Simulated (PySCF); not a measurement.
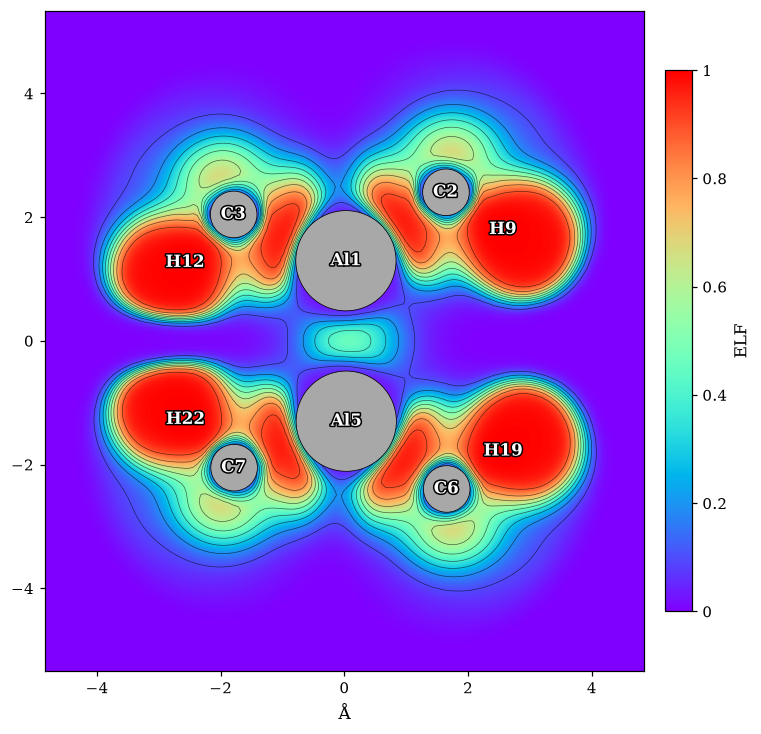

Figure 1: C6H18Al2. ELF on the plane of atoms C3, Al1 and Al5. Grey discs cover the atomic cores.

Geometry: PBE0-D3(BJ)/def2-SVP.

All numbers below come from PBE0/pcSseg-1 Al:pcSseg-2, SCF density, gas phase, non-relativistic (PySCF).

Input file:

```
{"job": {"kind": "nmr", "xc": "PBE0", "basis": {"default": "pcSseg-1", "Al": "pcSseg-2"}}, "charge": 0, "multiplicity": 1}
Al    -0.023554    -1.139293     0.614719
C     -1.646746    -1.963939     1.341513
C      1.751079    -1.970262     0.734325
C      0.039822     0.807712     1.494448
Al     0.027891     1.142131    -0.619939
C     -1.551748     2.259590    -0.931328
C      1.836033     1.636236    -1.202344
C     -0.487865    -0.763822    -1.440559
H     -2.546953    -1.353262     1.160974
H     -1.571432    -2.121507     2.430843
H     -1.828042    -2.954880     0.891483
H      2.532559    -1.380595     0.226850
H      2.070847    -2.092918     1.783601
H      1.760254    -2.977530     0.283799
H     -0.957528     1.027721     1.904902
H      0.603233     0.261082     2.274381
H      0.597016     1.763289     1.465029
H     -1.437518     3.255718    -0.470804
H     -2.470909     1.811810    -0.518564
H     -1.724332     2.428057    -2.007861
H      2.158021     2.597009    -0.765231
H      2.591756     0.883438    -0.922631
H      1.891490     1.756588    -2.298180
H     -0.053259    -0.309646    -2.351225
H     -1.579541    -0.792530    -1.578084
H     -0.121994    -1.804257    -1.530145
```

Command:

```sh
OMP_NUM_THREADS=2 python probes_run.py task.json out
```

Describe what can be read from this map.

Atoms in the plane: Al, C and H.
C–Al (1.96 Å): the ELF peaks at about 0.95 between the atoms (a polar covalent bond).
Al–Al (2.59 Å): the ELF is about 0.45 at the midpoint.
C–H (1.10 Å): the ELF climbs to about 1 towards the hydrogen, as it does in any bond to H: a covalent bond by its length.

Run time: the PBE0/pcSseg-1 Al:pcSseg-2 NMR shielding run behind this (26 atoms in its input) took 49 s on 2 threads of Intel Xeon Platinum 8488C, with a peak memory of 2.2 GiB. The host was shared with other jobs.
